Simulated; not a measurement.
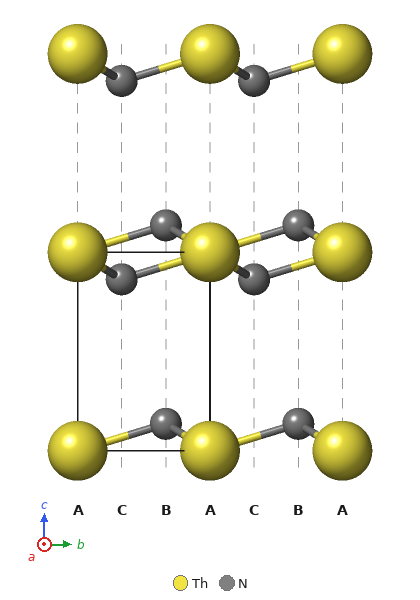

The picture looks along a close-packed row of the hexagonal mesh; c points upwards. The dashed lines mark the three columns A (0, 0), B (1/3, 2/3) and C (2/3, 1/3). The sequence starts with the first layer at or above the cell's origin.

The compound is ThN₂, taken as the geometry relaxed at fixed volume with DFT PBEsol, scalar-relativistic, plane waves, PAW; the starting structure was generated, so it need not be a known form of this composition.

Read off the stacking sequence over one period.

Th(A) – N(B) – N(C) (three layers in 5.02 Å).

How are the N layers alone stacked?

N layers alone: BC, the hexagonal type.

Which positions between or in the N layers do the other atoms fill?

Th: one octahedral site (per hexagonal cell). One of the two gaps between N layers is empty, 3.65 Å wide.

What short polytype symbol fits?

Polytype symbol 1T, the symbol of a layered MX2 polytype (number of slabs in the repeat and lattice).

Run time: the PBEsol fixed-volume relaxation behind this (3 atoms in its input) took 6.8 s of wall time on 4 threads (processor not recorded). The command was `dft run input.yaml --threads 4 --pin off --max-ram 4096MiB --backend cpu --events-out ev --progress --plain --runs-dir out`. The program was a development build.
